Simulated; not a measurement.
## Simulated STM of 1T-NbSTe, 2 layers, AA

Wanted: filled- and empty-state images of 1T-NbSTe, 2 layers, AA.

Program: an electronic-structure code. Level of theory: plane-wave DFT, PBE-D4, built-in PAW, in the first sound run; inputs show where later runs differ. Results are calculated unless marked as measured.

## 1. The structure

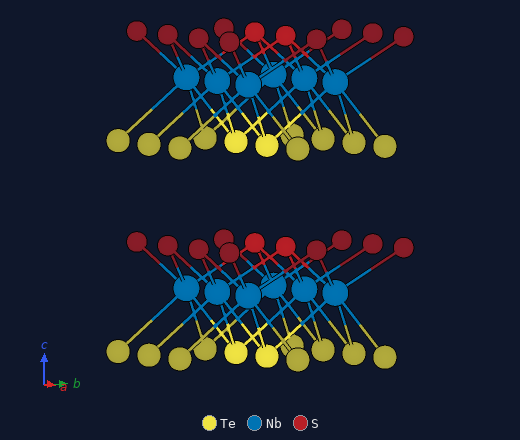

The starting structure, seen from the side, with the c axis up (tellurium yellow, niobium blue, sulfur red). 2×1×1 cells are drawn. Some periodic images of atoms are drawn too.

The cell holds 6 atoms: 2 Te, 2 Nb and 2 S. Its edges and angles: a = 3.724 Å, b = 3.724 Å, c = 50.398 Å, α = 90.0°, β = 90.0°, γ = 120.0°. Vacuum lies along c.

## 2. Relaxation

The starting cell is a guess, so the in-plane lattice and the atoms are relaxed first, with the slab cut off from its images along the normal.

Input file input.yaml:

```yaml
crystal:
  lattice:
    - [3.723864, 0.0, 0.0]
    - [-1.861932, 3.2249608242, 0.0]
    - [0.0, 0.0, 50.3979021659]
  atoms:
    - { symbol: Te, position: [0.6666666667, 0.3333333333, 0.4037866484] }
    - { symbol: Nb, position: [0.0, 0.0, 0.4416896651], spin: 1.0 }
    - { symbol: S, position: [0.3333333333, 0.6666666667, 0.4687486992] }
    - { symbol: Te, position: [0.6666666667, 0.3333333333, 0.5312513008] }
    - { symbol: Nb, position: [0.0, 0.0, 0.5691543174], spin: -1.0 }
    - { symbol: S, position: [0.3333333333, 0.6666666667, 0.5962133516] }
  periodic: [true, true, false]
magnetization:
  spin_polarized: true
kpoints:
  mp_grid: { grid: [9, 9, 1] }
hamiltonian:
  xc: pbe
  dispersion: d4
scf:
  occupations: { method: fermi_dirac, width: 0.05 }
  convergence: { dr2_threshold: 1.0e-09 }
relax:
  f_tol: 0.015
  max_steps: 90
  cell: {}
output:
  write_potential: true
  write_density: true
  volumetric_format: npy
```

Command:

```sh
$ dft run input.yaml --threads 4 --pin off --max-ram 6144MiB --backend cpu --events-out ev --progress --plain --runs-dir out
```

Numbers of over 12 decimals in the logs are rounded to 6 here.

Log:

```text
Warning: relax.cell: scf.convergence.dr2_threshold = 1e-9 eV is looser than the 1.54636246103e-10 eV advised for a relaxation that steers and ends on the stress (1e-10 eV for each atom of the cell: 6, times the square of relax.cell.stress_2d_tol = 0.05 N/m over 19.7 Å (the atoms' height at the walk's start and 5 Å past either face), 2.538e-2 GPa, over a crystal's default 0.05). What an SCF threshold leaves in a stress goes as its square root, and in the free energy as the threshold itself, and one threshold admits the most on a small cell: [figures from the program's tests cut] Set scf.convergence.dr2_threshold to 1.54636246103e-10 eV or tighter. [rest of the remark cut]
Engine: dft, aarch64-unknown-linux-gnu
Pseudopotentials: kind: paw
Pseudopotential: Te, paw, valence charge 16, recommended cutoff 420 eV (normal), Te.paw
Pseudopotential: Nb, paw, valence charge 13, recommended cutoff 420 eV (normal), Nb.paw
Pseudopotential: S, paw, valence charge 6, recommended cutoff 420 eV (normal), S.paw
Functional definition: PBE
  parameter kappa = 0.804
  parameter beta = 0.066725
  exchange = pbe_x(kappa = kappa, mu = beta*pi^2/3)
  correlation = pbe_c(beta = beta)
Crystal: 6 atoms, lattice volume = 605.244 Å³
Basis set: ecut = 420 eV, 11881 PW (Γ), exchange–correlation on 50×50×720 points (8 copies of the dense FFT grid, shifted against one another)
Bands: 44, of which v1, the nominal top of the filled ones, is band 35 counted from 1 (34 counted from 0)
Symmetry: 6 space group operations
Space group: P3m1 (ITA 156), of the structure as read, at distance tolerance 8.5e-5 Å
Magnetic group: BNS 156.49 (UNI 1279), of the structure as read, at distance tolerance 8.5e-5 Å
k-points: 12 of 81 (time reversal used)
Non-local potential: Te, projectors of the file, l = 0: 2, l = 1: 2, l = 2: 2, l = 3: 2
Non-local potential: Nb, projectors of the file, l = 0: 3, l = 1: 2, l = 2: 2, l = 3: 1
Non-local potential: S, projectors of the file, l = 0: 2, l = 1: 2, l = 2: 2
PAW form: soft (Blöchl's): semilocal exchange-correlation on the pseudo side does not see the compensation charge
PAW one-centre angular grid: Te, 590 points (default); XC on 64 Gauss nodes
PAW one-centre angular grid: Nb, 590 points (default); XC on 64 Gauss nodes
PAW one-centre angular grid: S, 110 points (default); XC on 64 Gauss nodes
Initial density: superposition of atomic densities (neutral atoms: chi_scale 0, normalization atom)
Starting moments: Σ|m| = 2 μB on 2 of 6 sites
Starting magnetic order: compensated ferrimagnet; no operation exchanges its spin sublattices
Initial wavefunctions: pseudopotential atomic-orbital guess
Functional: x = pbe(κ = 0.804, μ = 0.219515), c = pbe(β = 0.066725)
SCF iter   1: F=—  HF=-24875.071264 eV  |F-HF|=—  |Δ(HF+E_count)|=         —  Δρ=1.39e-2 (↑1.39e-2 ↓1.39e-2)  dr2=8.64e0  dr2_m=4.27e-2  M=-0.002 μB ∫|m|=1.641 μB  β_m=0.30  ethr=3.10e-3  ⟨swp⟩=16.3  Hψ=7110  notcnv=0  defer=4
Mixer restart at iter 1: flushing history
preconditioner: auto → Resta (q_TF=auto, 1.904 Å⁻¹)  ε∞=2.4  [insulator: Δε(μ)=0.137 eV  Ē_g=7.385 eV  σ=0.050 eV  W_gap=0.53  n_scr=30 (ndim 8)  ℏωp=8.8 eV  f_vac=0.727  D(μ)=2.34/eV (n_scr^D=12)  ε∞_Penn≈2.4  vacuum switching on, ρ_ref=4.0e-3 e/Å³]
spin=Collinear: Resta preconditioning applied to the charge; magnetization (m = ρ↑ − ρ↓) channel mixes plain (no charge-response kernel on spin).
SCF iter   2: F=—  HF=-24874.767731 eV  |F-HF|=—  |Δ(HF+E_count)|=   3.04e-1  Δρ=9.02e-3 (↑7.27e-3 ↓9.02e-3)  dr2=2.07e1  dr2_m=4.25e-2  M=0.071 μB ∫|m|=1.357 μB  β_m=0.32  ethr=3.10e-3  ⟨swp⟩=4.1  Hψ=2409  notcnv=0  defer=26  recentre
preconditioner: auto → LDOS  [metal: Δε(μ)=0.045 eV  Ē_g=7.117 eV  σ=0.050 eV  W_gap=0.22  n_scr=30 (ndim 8)  ℏωp=8.8 eV  f_vac=0.727  D(μ)=4.17/eV (n_scr^D=16)]
spin=Collinear: LDOS preconditioning applied to the charge; magnetization (m = ρ↑ − ρ↓) channel mixes plain (no charge-response kernel on spin).
SCF iter   3: F=—  HF=-24874.379280 eV  |F-HF|=—  |Δ(HF+E_count)|=   3.88e-1  Δρ=6.68e-3 (↑6.22e-3 ↓6.68e-3)  dr2=3.35e0  dr2_m=1.58e-2  M=0.060 μB ∫|m|=1.485 μB  β_m=0.56  ethr=3.10e-3  ⟨swp⟩=2.6  Hψ=1715  notcnv=0  defer=21
SCF iter   4: F=—  HF=-24874.355971 eV  |F-HF|=—  |Δ(HF+E_count)|=   2.33e-2  Δρ=1.68e-3 (↑1.65e-3 ↓1.68e-3)  dr2=1.60e-1  dr2_m=1.81e-3  M=0.025 μB ∫|m|=1.447 μB  β_m=0.60  ethr=3.10e-3  ⟨swp⟩=3.2  Hψ=1888  notcnv=0  defer=21
SCF iter   5: F=—  HF=-24874.371388 eV  |F-HF|=—  |Δ(HF+E_count)|=         —  Δρ=8.82e-4 (↑8.61e-4 ↓8.82e-4)  dr2=1.25e-2  dr2_m=3.35e-3  M=-0.013 μB ∫|m|=1.275 μB  β_m=0.60  ethr=2.28e-4  ⟨swp⟩=4.1  Hψ=2045  notcnv=0  defer=20
SCF iter   6: F=—  HF=-24874.373097 eV  |F-HF|=—  |Δ(HF+E_count)|=   1.71e-3  Δρ=4.93e-4 (↑4.92e-4 ↓4.93e-4)  dr2=7.18e-4  dr2_m=1.26e-3  M=-0.021 μB ∫|m|=1.227 μB  β_m=0.80  ethr=1.78e-5  ⟨swp⟩=2.4  Hψ=1712  notcnv=0  defer=19
SCF iter   7: F=—  HF=-24874.374022 eV  |F-HF|=—  |Δ(HF+E_count)|=   9.25e-4  Δρ=2.14e-4 (↑2.14e-4 ↓2.11e-4)  dr2=2.47e-4  dr2_m=2.32e-4  M=-0.040 μB ∫|m|=1.127 μB  β_m=0.90  ethr=1.03e-6  ⟨swp⟩=3.2  Hψ=2439  notcnv=0  defer=19
SCF iter   8: F=—  HF=-24874.374328 eV  |F-HF|=—  |Δ(HF+E_count)|=   3.06e-4  Δρ=1.55e-4 (↑1.30e-4 ↓1.55e-4)  dr2=3.29e-4  dr2_m=1.00e-4  M=-0.058 μB ∫|m|=1.056 μB  β_m=0.86  ethr=3.52e-7  ⟨swp⟩=3.0  Hψ=2295  notcnv=0  defer=19
SCF iter   9: F=—  HF=-24874.374478 eV  |F-HF|=—  |Δ(HF+E_count)|=   1.50e-4  Δρ=8.43e-5 (↑8.24e-5 ↓8.43e-5)  dr2=2.91e-5  dr2_m=3.57e-5  M=-0.079 μB ∫|m|=0.982 μB  β_m=0.93  ethr=3.52e-7  ⟨swp⟩=3.0  Hψ=2287  notcnv=0  defer=19
SCF iter  10: F=—  HF=-24874.374573 eV  |F-HF|=—  |Δ(HF+E_count)|=   9.42e-5  Δρ=5.29e-5 (↑5.29e-5 ↓4.86e-5)  dr2=1.91e-5  dr2_m=1.24e-5  M=-0.105 μB ∫|m|=0.911 μB  β_m=0.96  ethr=4.15e-8  ⟨swp⟩=4.1  Hψ=2726  notcnv=0  defer=19
SCF iter  11: F=—  HF=-24874.374601 eV  |F-HF|=—  |Δ(HF+E_count)|=   2.85e-5  Δρ=4.11e-5 (↑4.11e-5 ↓3.86e-5)  dr2=4.59e-6  dr2_m=8.46e-6  M=-0.127 μB ∫|m|=0.869 μB  β_m=0.98  ethr=2.72e-8  ⟨swp⟩=3.6  Hψ=2366  notcnv=0  defer=19
SCF iter  12: F=—  HF=-24874.374621 eV  |F-HF|=—  |Δ(HF+E_count)|=   2.01e-5  Δρ=3.50e-5 (↑3.32e-5 ↓3.50e-5)  dr2=3.73e-6  dr2_m=6.19e-6  M=-0.151 μB ∫|m|=0.838 μB  β_m=0.99  ethr=6.55e-9  ⟨swp⟩=4.6  Hψ=2783  notcnv=0  defer=19
SCF iter  13: F=—  HF=-24874.374634 eV  |F-HF|=—  |Δ(HF+E_count)|=   1.28e-5  Δρ=3.02e-5 (↑3.02e-5 ↓2.78e-5)  dr2=3.61e-6  dr2_m=4.47e-6  M=-0.169 μB ∫|m|=0.822 μB  β_m=0.37  ethr=5.32e-9  ⟨swp⟩=3.8  Hψ=2400  notcnv=0  defer=19
[...]
relax step   5: F+E_penalty+E_count = -24874.94583908 eV  Δ(F+E_penalty+E_count) = -2.525e-3 eV  max|allowed force component| = 1.789e-2 eV/Å  Δτ_max = 0.0484 Å  P = +0.065 N/m  Ω = 531.243 Å³  energy of the carried Pulay correction = +2.311e-3 eV  fix = [c, alpha, beta]  reactions: c +0.000 N/m  (12 SCF iters, accepted)
[...]
relax step   6: F+E_penalty+E_count = -24874.94586163 eV  Δ(F+E_penalty+E_count) = -2.256e-5 eV  max|allowed force component| = 8.173e-4 eV/Å  Δτ_max = 0.0021 Å  P = +0.010 N/m  Ω = 531.441 Å³  energy of the carried Pulay correction = +2.304e-3 eV  fix = [c, alpha, beta]  reactions: c +0.000 N/m  (8 SCF iters, accepted)
Basis set: ecut = 420 eV, 10339 PW (Γ), exchange–correlation on 48×48×720 points (8 copies of the dense FFT grid, shifted against one another)
Initial wavefunctions: pseudopotential atomic-orbital guess (no wavefunctions were taken with the density)
iter 1 solved again at ethr=1.00e-7 eV; its pass at ethr=3.10e-3 eV (dr2=7.02e-5 eV) is discarded
SCF iter   1: F=—  HF=-24874.943768 eV  |F-HF|=—  |Δ(HF+E_count)|=         —  Δρ=3.33e-5 (↑3.33e-5 ↓3.33e-5)  dr2=4.02e-6  dr2_m=3.15e-11  M=0.000 μB ∫|m|=0.000 μB  β_m=0.65  ethr=1.00e-7  ⟨swp⟩=6.8  Hψ=12062  notcnv=0
spin=Collinear: LDOS preconditioning applied to the charge; magnetization (m = ρ↑ − ρ↓) channel mixes plain (no charge-response kernel on spin).
SCF iter   2: F=—  HF=-24874.943825 eV  |F-HF|=—  |Δ(HF+E_count)|=   5.65e-5  Δρ=1.12e-5 (↑1.12e-5 ↓1.12e-5)  dr2=4.25e-7  dr2_m=1.76e-11  M=0.000 μB ∫|m|=0.000 μB  β_m=0.56  ethr=5.74e-9  ⟨swp⟩=2.3  Hψ=1908  notcnv=0
SCF iter   3: F=—  HF=-24874.943826 eV  |F-HF|=—  |Δ(HF+E_count)|=   7.55e-7  Δρ=2.90e-6 (↑2.89e-6 ↓2.90e-6)  dr2=4.04e-8  dr2_m=1.71e-11  M=0.000 μB ∫|m|=0.000 μB  β_m=0.64  ethr=6.07e-10  ⟨swp⟩=3.5  Hψ=2396  notcnv=0
SCF iter   4: F=—  HF=-24874.943826 eV  |F-HF|=—  |Δ(HF+E_count)|=   1.39e-7  Δρ=4.83e-7 (↑4.83e-7 ↓4.77e-7)  dr2=4.28e-9  dr2_m=8.52e-12  M=0.000 μB ∫|m|=0.000 μB  β_m=0.74  ethr=5.77e-11  ⟨swp⟩=3.2  Hψ=2414  notcnv=0
SCF iter   5: F=—  HF=-24874.943826 eV  |F-HF|=—  |Δ(HF+E_count)|=   6.74e-9  Δρ=1.02e-7 (↑1.02e-7 ↓8.89e-8)  dr2=2.17e-10  dr2_m=5.21e-12  M=0.000 μB ∫|m|=0.000 μB  β_m=0.65  ethr=6.11e-12  ⟨swp⟩=3.3  Hψ=2152  notcnv=0
SCF iter   6: F=-24874.943826 eV  HF=-24874.943826 eV  |F-HF|=1.80e-9  |Δ(HF+E_count)|=   2.07e-9  Δρ=4.98e-8 (↑4.98e-8 ↓3.27e-8)  dr2=5.44e-11  dr2_m=1.31e-12  M=0.000 μB ∫|m|=0.000 μB  ethr=1.00e-12  ⟨swp⟩=12.2  Hψ=8085  notcnv=0
the starting moments were not kept: the SCF closed with an absolute magnetisation of 1.7e-5 μB, where they sum to 2 μB in size (2 sites). That is at most 0.1 of that sum. Measured as dr2_m measures the in/out step, that magnetisation stands 3.5e-11 eV from none, at or under the dr2_threshold of 1.0e-9 eV: it is no larger than a step whose dr2_m would equal this threshold.
SCF 7 converged in 6 iterations: F = -24874.943826 eV  dr2 = 5.44e-11
relax step   7: F+E_penalty+E_count = -24874.94382582 eV  Δ(F+E_penalty+E_count) = +2.036e-3 eV  max|allowed force component| = 9.503e-4 eV/Å  Δτ_max = 0.0000 Å  P = +0.002 N/m  Ω = 531.441 Å³  fix = [c, alpha, beta]  reactions: c +0.000 N/m  stress off target by 1.94e-3 N/m on what of the cell is left free  SCF on the basis re-selected at this cell (its energy is not comparable with the rows above)  (6 SCF iters)
basis re-selected at this cell: Δ(F+E_penalty+E_count) = +2.036e-3 eV, ΔP = -0.008 N/m vs the last step (what re-selecting the basis moved, of the pressure what is left beyond the Pulay correction that the steps carried, after the strain that the cell walked since its last selection, with what the two solves' SCF thresholds leave and, on support functions, any second-order correction that the steps lacked; it is no measure of the basis error at this ecutwfc). The dense FFT grid was sized anew with the basis: this SCF ran on 24×24×360 points, the steps before it on 25×25×360, so part of this shift can come from that change (see relax.cell in the input reference). [rest of the remark cut]
WARN: The input density's exchange-correlation potential varies sharply where the density is thin. Do not read a vacuum level from v_tot or v_xc, or from such a field of the output density. On a cell that repeats whose density bears no net charge and no dipole along the vacuum's axis use v_es (v_loc + v_h of the components); under efield.dipole_correction with no amplitude use v_es + v_field, which holds any external [...]
SCF converged after 6 iterations
Magnetization: 0.0000 μB (35.0000 up, 35.0000 down)
Absolute magnetization: 0.0000 μB (∫|ρ↑−ρ↓|, with the PAW one-centre terms)
Spin contamination: 0.0000 ħ² per cell (⟨S²⟩ above its minimum at these occupations)
Per-site moments (μB) at R_I (Å): [(8.878624189511743e-9, 1.160028), (1.7039056950345284e-6, 1.017809), (2.964380032276344e-7, 1.017809), (-4.0936290515524584e-8, 1.159077), (7.632005625852292e-6, 1.017586), (7.022634184474362e-7, 1.017586)]
Free energy (F): -24874.943826 eV
Harris-Foulkes:  -24874.943826 eV  (|F-HF|=1.80e-9)
Internal energy: -24874.897274 eV  (E = F + TS)
E sigma→0 (E₀):  -24874.920550 eV
Entropy (-TS):   -0.046552 eV (-7.759 meV/atom)
Fermi energy:    -4.769160 eV
--- Per-component energies (eV) ---
  E_band       = -1853.811573
  E_kinetic    = 1364.084051
  E_local      = -368089.294801  (includes V_loc(G=0)·N_el)
  E_nonlocal   = -324.842710
  E_hartree    = 183495.393454
  E_xc         = -794.642317
  E_vxc        = -810.142889  (∫ρ·V_xc dr)
  E_paw        = -16671.953050  (= ΣΔE_a)
  E_vpaw       = -984.402069  (= ΣTr[D̂ρ^β])
  E_aug_tail   = -0.000350  (compensation charges beyond the density's cutoff)
  E_ewald      = 176148.507450
  E_disp       = -2.149000  (pairwise vdW)
  E_smearing   = -0.046552  (= −TS)
  E_closure    = 0.000000  (closes the sum)
  Σ components = -24874.943826   (vs F -24874.943826, Δ=0.00e0)
--- Forces (eV/Å), atoms counted from 1 ---
  atom   1  Te     0.00000000     0.00000000    -0.00066652
  atom   2  Nb    -0.00000000    -0.00000000     0.00007946
  atom   3  S      0.00000000    -0.00000000     0.00095033
  atom   4  Te     0.00000000     0.00000000    -0.00089604
  atom   5  Nb     0.00000000    -0.00000000     0.00072545
  atom   6  S      0.00000000    -0.00000000    -0.00019268
  max |Σ_I F_I| component: 6.18e-9 eV/Å
--- 2D stress c σ (N/m, compression-positive) ---
        0.001937       0.000000      -0.000000
        0.000000       0.001937       0.000000
       -0.000000       0.000000       0.000000
  P = ½ c Tr σ = 0.0019 N/m
--- Band table (eV; the first three rows and the last of 24) ---
  k-point 0 ↑: bands = [... 31 lower, -4.7885, -4.7784, -4.7784, -4.5323, -4.0634, -4.0634, -4.0484, -3.9186, ... 5 higher]
  k-point 1 ↑: bands = [... 31 lower, -5.6462, -5.2269, -5.1638, -4.6914, -4.5590, -3.7488, -3.6451, -3.5362, ... 5 higher]
  k-point 2 ↑: bands = [... 31 lower, -6.4089, -5.6366, -5.5477, -5.0644, -4.9512, -3.8415, -3.3975, -3.3413, ... 5 higher]
  k-point 11 ↓: bands = [... 31 lower, -7.8663, -7.6496, -7.5762, -4.1067, -3.8287, -3.6563, -3.6026, -3.5442, ... 5 higher]
  the weakly bound empty levels are not read free of the cell's end (no_gap_told)
--- Relaxed structure (6 steps of the walk, 5 accepted, 1 SCFs on fresh bases) ---
  F+E_penalty+E_count = -24874.94382582 eV   max|allowed force component| = 9.503e-4 eV/Å   (the final SCF, on the basis selected at the relaxed cell)
  cell:  # Å, volume = 531.4411 Å³
    - [3.489442, 0.0, 0]
    - [-1.744721, 3.021946, 0]
    - [0, 0, 50.3979021659]
  atoms:
    - { symbol: Te, position: [0.666667, 0.333333, 0.404107] }
    - { symbol: Nb, position: [0, 0, 0.443038] }
    - { symbol: S, position: [0.333333, 0.666667, 0.471304] }
    - { symbol: Te, position: [0.666667, 0.333333, 0.528805] }
    - { symbol: Nb, position: [0, 0, 0.567671] }
    - { symbol: S, position: [0.333333, 0.666667, 0.595919] }
```

Wall time 2.6 min (4 threads of Arm Neoverse V2, shared host); peak memory 1.4 GiB; 9.8 min of CPU time.

The steps of the relaxation:

| step | energy less that of the first step (eV) | largest force component (eV/Å) | volume (Å³) |
| --- | --- | --- | --- |
| 1 | 0.0000 | 0.6386 | 605.24 |
| 2 | -0.5097 | 0.5501 | 547.69 |
| 3 | -0.5066 | 0.6733 | 518.88 |
| 4 | -0.5686 | 0.0481 | 531.86 |
| 5 | -0.5712 | 0.0179 | 531.24 |
| 6 | -0.5712 | 0.0008 | 531.44 |
| 7* | -0.5691 | 0.0009 | 531.44 |

Relaxation steps marked * repeat the geometry before them on a plane-wave basis chosen anew for their cell, so energy and pressure can jump there. Relaxation step 3 was tried and not accepted.

The run keeps the 6 symmetry operations that it works with, so distortions that break them were not tested.

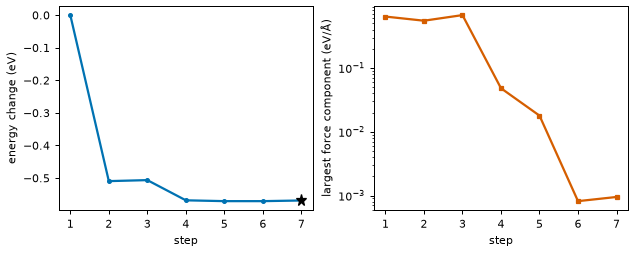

Energy and largest force along the relaxation. Stars mark steps on a basis chosen anew.

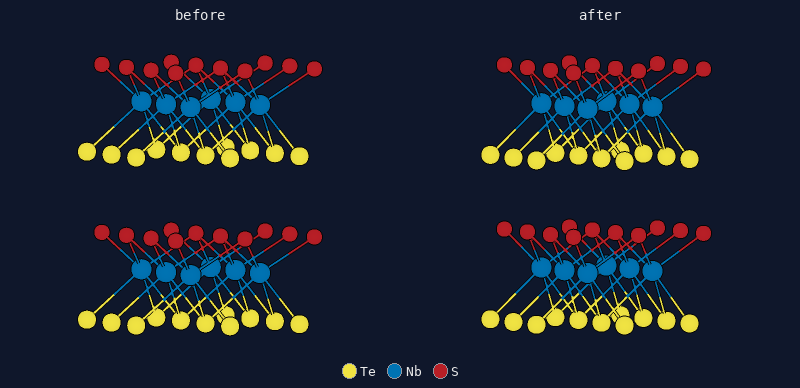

Before and after, at one scale.

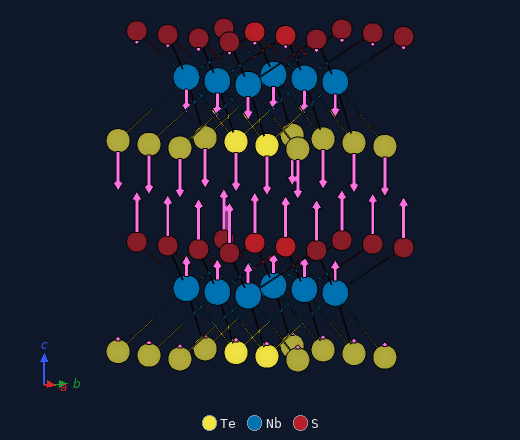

Displacements in the relaxation, exaggerated, measured against the changing cell; the longest in the cell stands for 0.13 Å. 2×1×1 cells are drawn. Some periodic images of atoms are drawn too.

| cell as run | before | after | change |
| --- | --- | --- | --- |
| a (Å) | 3.724 | 3.489 | -6.3 % |
| b (Å) | 3.724 | 3.489 | -6.3 % |

The atoms that moved most (Å, along periodic axes as changes of fractional coordinates times the final cell, across vacuum about the mean position):

| atom | dx | dy | dz | length |
| --- | --- | --- | --- | --- |
| S3 | 0.000 | 0.000 | 0.129 | 0.129 |
| Te4 | 0.000 | 0.000 | -0.123 | 0.123 |
| Nb5 | 0.000 | 0.000 | -0.075 | 0.075 |
| Nb2 | 0.000 | 0.000 | 0.068 | 0.068 |
| Te1 | 0.000 | 0.000 | 0.016 | 0.016 |
| S6 | 0.000 | 0.000 | -0.015 | 0.015 |

The relaxed structure:

```xyz
6
Lattice="3.4894 0.0000 0.0000 -1.7447 3.0219 0.0000 0.0000 0.0000 50.3979" Properties=species:S:1:pos:R:3
Te    1.7447    1.0073   20.3661
Nb    0.0000    0.0000   22.3282
S     0.0000    2.0146   23.7528
Te    1.7447    1.0073   26.6507
Nb    0.0000    0.0000   28.6094
S     0.0000    2.0146   30.0331
```

This step gave:

```yaml
energy_at_zero_smearing: -24874.9205 eV
```

The lattice constant a goes from 3.724 to 3.489 Å.

[end of part 1 of 3]

[Logs are printed without paths, hosts, clocks, repeated set-up lines and the standing remarks that a program may print on its own settings, such as how far it seeks lower states.]

[Hosts, paths, dates, database ids (printed as entryN), source tags and the programs' standing remarks are cut or masked in the printed files.]
